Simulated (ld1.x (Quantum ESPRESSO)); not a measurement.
# Gd: generating and testing an RRKJ potential

Do these settings give a usable potential? It is generated, then checked for transferability, scattering, ghosts and hardness.

Method: ld1.x (Quantum ESPRESSO) 7.5, PBEsol, scalar-relativistic.

15 further runs of the same task are left out: 5 that didn't finish, 10 set aside as unsound or not needed.

### 1 Starting point

The settings as typed:

* element: gadolinium (Gd, Z = 64)
* type: norm-conserving RRKJ (Kleinman–Bylander form)
* frozen core: [Kr] 4d10
* valence charge: 18
* reference configuration: 4f7 5s2 5p6 5d1 6s2 6p0
* partial waves: 5s (bound): rc 2.30 bohr; 5p (bound): rc 2.10 bohr; 4f (bound): rc 1.25 bohr; 5d (bound): rc 2.40 bohr
* occupied shells without a wave: 6s
* local potential: the d channel
* core correction: Bessel-smoothed model core, default radius (core density twice the valence density)

### 2 Generation

Contents of Gd.in:

```
 &input
   title='Gd', zed=64., rel=1, dft='PBESOL', iswitch=3,
   config='[Xe] 4f7 5d1 6s2 6p0',
   nld=4, rlderiv=2.60, eminld=-6.0, emaxld=5.0, deld=0.02
 /
 &inputp
   pseudotype=2, tm=.false., lloc=2,
   nlcc=.true., new_core_ps=.true.,
   file_pseudopw='Gd.UPF', file_wfcaegen='ae.wfc', file_wfcncgen='nc.wfc', file_beta='beta', file_chi='chi'
 /
4
5S  1  0   2.00   0.00  2.30  2.30  0.0
5P  2  1   6.00   0.00  2.10  2.10  0.0
4F  4  3   7.00   0.00  1.25  1.25  0.0
5D  3  2   1.00   0.00  2.40  2.40  0.0
 &test
   configts(1)='4f7 5s2 5p6 5d1 6s2 6p0'
 /
```

On the command line:

```sh
$ ld1.x < Gd.in > Gd.out
```

Output in Gd.out (without the banner and most projector matrices):

```text
     Program LD1 v.7.5
     --------------------------- All-electron run ----------------------------

     Gd
     scalar relativistic calculation

     atomic number is 64.00
     dft =PBESOL   lsd =0 sic =0 latt =0  beta=0.20 tr2=1.0E-14
     Exchange-correlation= PBESOL
                           (   1   4  10   8   0   0   0)
     mesh =1263 r(mesh) = 101.10069 a.u. xmin = -7.00 dx = 0.01250
     1 Ry =  13.60569312 eV, c = 137.03599908

     n l     nl                  e(Ry)          e(Ha)          e(eV)
     1 0     1S 1( 2.00)     -3681.1082     -1840.5541    -50084.0283
     2 0     2S 1( 2.00)      -607.8238      -303.9119     -8269.8645
     2 1     2P 1( 6.00)      -540.9448      -270.4724     -7359.9289
     3 0     3S 1( 2.00)      -134.7338       -67.3669     -1833.1461
     3 1     3P 1( 6.00)      -114.0191       -57.0095     -1551.3088
     4 0     4S 1( 2.00)       -27.1206       -13.5603      -368.9943
     4 1     4P 1( 6.00)       -20.2917       -10.1458      -276.0820
     3 2     3D 1(10.00)       -86.6671       -43.3336     -1179.1664
     5 0     5S 1( 2.00)        -3.6577        -1.8288       -49.7655
     5 1     5P 1( 6.00)        -2.0047        -1.0023       -27.2750
     4 2     4D 1(10.00)       -10.8480        -5.4240      -147.5952
     4 3     4F 1( 7.00)        -0.6418        -0.3209        -8.7323
     5 2     5D 1( 1.00)        -0.1878        -0.0939        -2.5545
     6 0     6S 1( 2.00)        -0.3049        -0.1525        -4.1484
     6 1     6P 1( 0.00)        -0.0966        -0.0483        -1.3144

     final scf error:  9.2E-15 reached in  33 iterations

     Etot =  -22534.555288 Ry,  -11267.277644 Ha, -306598.243909 eV

     Ekin =   24197.859601 Ry,   12098.929801 Ha,  329228.651965 eV
     Encl =  -54979.479472 Ry,  -27489.739736 Ha, -748033.925757 eV
     Eh   =    8736.374038 Ry,    4368.187019 Ha,  118864.424166 eV
     Exc  =    -489.309455 Ry,    -244.654727 Ha,   -6657.394283 eV

     normalization and overlap integrals

     s(1S/1S) =  1.000000  <r> =   0.0219  <r2> =    0.0007  r(max) =   0.0140
     s(2S/2S) =  1.000000  <r> =   0.0933  <r2> =    0.0103  r(max) =   0.0794
     s(2P/2P) =  1.000000  <r> =   0.0824  <r2> =    0.0083  r(max) =   0.0642
     s(3S/3S) =  1.000000  <r> =   0.2445  <r2> =    0.0683  r(max) =   0.2239
     s(3P/3P) =  1.000000  <r> =   0.2431  <r2> =    0.0685  r(max) =   0.2212
     s(4S/4S) =  1.000000  <r> =   0.5529  <r2> =    0.3451  r(max) =   0.5174
     s(4P/4P) =  1.000000  <r> =   0.5853  <r2> =    0.3896  r(max) =   0.5372
     s(3D/3D) =  1.000000  <r> =   0.2212  <r2> =    0.0575  r(max) =   0.1811
     s(5S/5S) =  1.000000  <r> =   1.3320  <r2> =    1.9961  r(max) =   1.1956
     s(5P/5P) =  1.000000  <r> =   1.5610  <r2> =    2.7705  r(max) =   1.3547
     s(4D/4D) =  1.000000  <r> =   0.6361  <r2> =    0.4694  r(max) =   0.5577
     s(4F/4F) =  1.000000  <r> =   0.8660  <r2> =    0.9897  r(max) =   0.5647
     s(5D/5D) =  1.000000  <r> =   2.8391  <r2> =    9.9858  r(max) =   1.9711
     s(6S/6S) =  1.000000  <r> =   3.9712  <r2> =   17.9125  r(max) =   3.3741
     s(6P/6P) =  1.000000  <r> =   5.5753  <r2> =   35.9320  r(max) =   4.5545

     ------------------------ End of All-electron run ------------------------

     --------------------- Generating NC pseudopotential ---------------------

      Generating local pot.: lloc=2, matching radius rcloc =   2.4000

      Computing core charge for nlcc:

       r > 0.84 : true rho core
      Core charge pseudized with two Bessel functions
      Integrated core pseudo-charge :  27.73

      Wfc   5S  rcut= 2.319  Estimated cut-off energy=       25.41 Ry
      This function has    0 nodes for 0 < r <    2.319

      Wfc   5P  rcut= 2.098  Estimated cut-off energy=       41.28 Ry
      This function has    0 nodes for 0 < r <    2.098

      Wfc   4F  rcut= 1.241  Estimated cut-off energy=      192.78 Ry
      This function has    0 nodes for 0 < r <    1.241

     ------------------- End of pseudopotential generation -------------------

     [... the all-electron block is printed once more ...]


     Computing logarithmic derivative in   2.61140
     Message from routine compute phi:
     negative determinant

      ld=  -0.179323 f2ae  0.097188 faenor  0.566810
     Computing logarithmic derivative in   2.61140
     Computing the partial wave expansion
     R is outside the sphere for l=    0 j= 0.00
     R is outside the sphere for l=    1 j= 0.00
       no projector for channel:   2
     R is outside the sphere for l=    3 j= 0.00

     ---------------------- Testing the pseudopotential ----------------------

     Gd
     scalar relativistic calculation

     atomic number is 64.00   valence charge is 18.00
     dft =PBESOL   lsd =0 sic =0 latt =0  beta=0.20 tr2=1.0E-14
     mesh =1263 r(mesh) = 101.10069 xmin = -7.00 dx = 0.01250

     n l     nl             e AE (Ry)        e PS (Ry)    De AE-PS (Ry)
     4 3     4F   1( 7.00)       -0.64181       -0.64181        0.00000
     1 0     5S   1( 2.00)       -3.65769       -3.65769       -0.00000
     2 1     5P   1( 6.00)       -2.00468       -2.00468        0.00000
     3 2     5D   1( 1.00)       -0.18776       -0.18775       -0.00000
     2 0     6S   1( 2.00)       -0.30490       -0.28935       -0.01556  !
     3 1     6P   1( 0.00)       -0.09660       -0.11306        0.01645  !

     eps = 9.0E-15  iter = 15

     Etot =  -22534.555288 Ry,  -11267.277644 Ha, -306598.243909 eV
     Etotps =  -313.006560 Ry,    -156.503280 Ha,   -4258.671202 eV

     Ekin =     204.286492 Ry,     102.143246 Ha,    2779.459324 eV
     Encl =    -443.690964 Ry,    -221.845482 Ha,   -6036.723095 eV
     Ehrt =     199.020654 Ry,      99.510327 Ha,    2707.813937 eV
     Ecxc =    -127.619037 Ry,     -63.809518 Ha,   -1736.345451 eV
     (Ecc =     -93.479994 Ry,     -46.739997 Ha,   -1271.860110 eV)
     Epseu=    -145.003705 Ry,     -72.501853 Ha,   -1972.875917 eV

     ---------------------- End of pseudopotential test ----------------------
```

It took 2.5 s on 1 thread of Neoverse-V2, shared host. This counts the later configuration tests of the new file too.

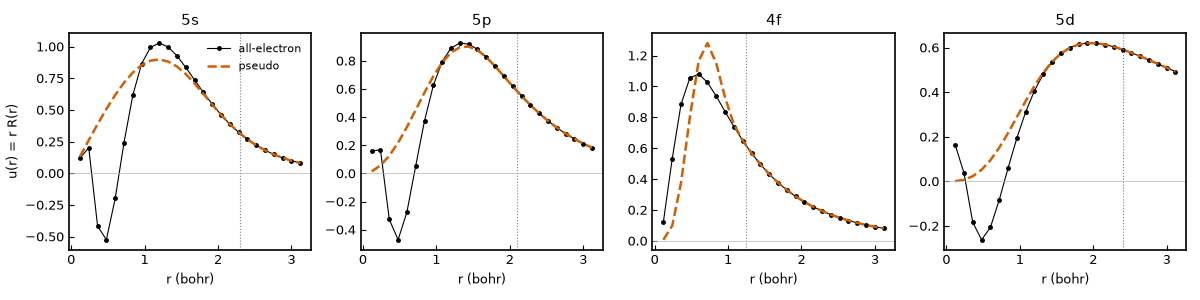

Bound waves of the atom and their pseudo partners (5s, 5p, 4f, 5d), with the matching radii dotted. The curves join 26 sampled radii, too few to resolve the innermost nodes.

[end of part 1 of 2]
